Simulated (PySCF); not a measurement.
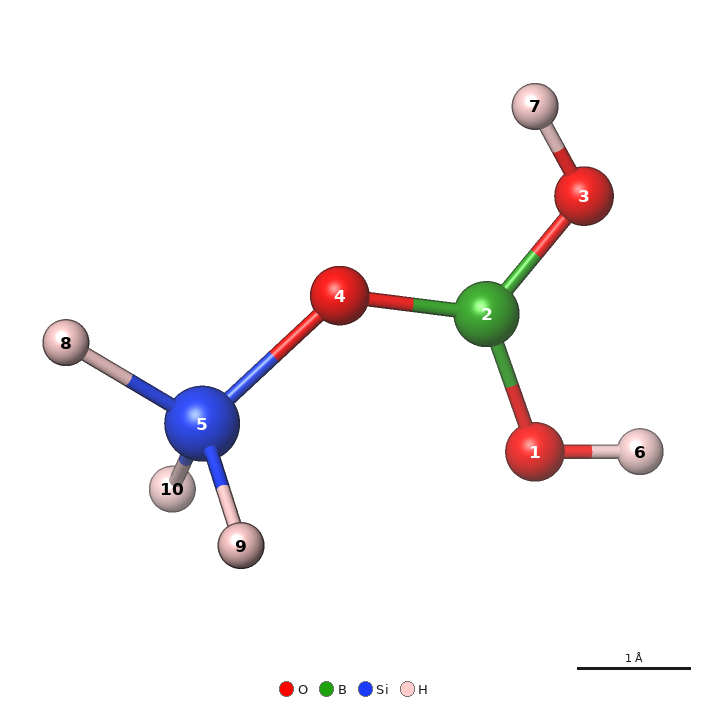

Orthographic view. Distant atoms are faded towards the background colour. The computed structure is the end point of a PBE0-D3(BJ)/def2-SVP optimisation. No frequency run is at hand to confirm it as a minimum.

Give the geometry as a Z-matrix, atoms in numerical order, with these reference atoms: 2 to 1; 3 to 2, 1; 4 to 2, 1, 3; 5 to 4, 2, 1; 6 to 1, 2, 3; 7 to 3, 2, 1; 8 to 5, 4, 2; 9 to 5, 8, 4; 10 to 5, 8, 9.

```
O  
B    1   1.362
O    2   1.363   1   120.1
O    2   1.366   1   119.4   3   180.0
Si   4   1.674   2   129.0   1     2.1
H    1   0.962   2   112.1   3     0.5
H    3   0.962   2   111.2   1  -179.5
H    5   1.490   4   106.3   2   179.1
H    5   1.492   8   109.5   4   119.7
H    5   1.491   8   109.5   9   120.5
```

Timing: the PBE0-D3(BJ)/def2-SVP geometry optimisation behind this (10 atoms in its input) needed 30 s on one thread of Arm Neoverse V2, with a peak memory of 0.41 GiB. The host was shared with other jobs, which can slow a run.
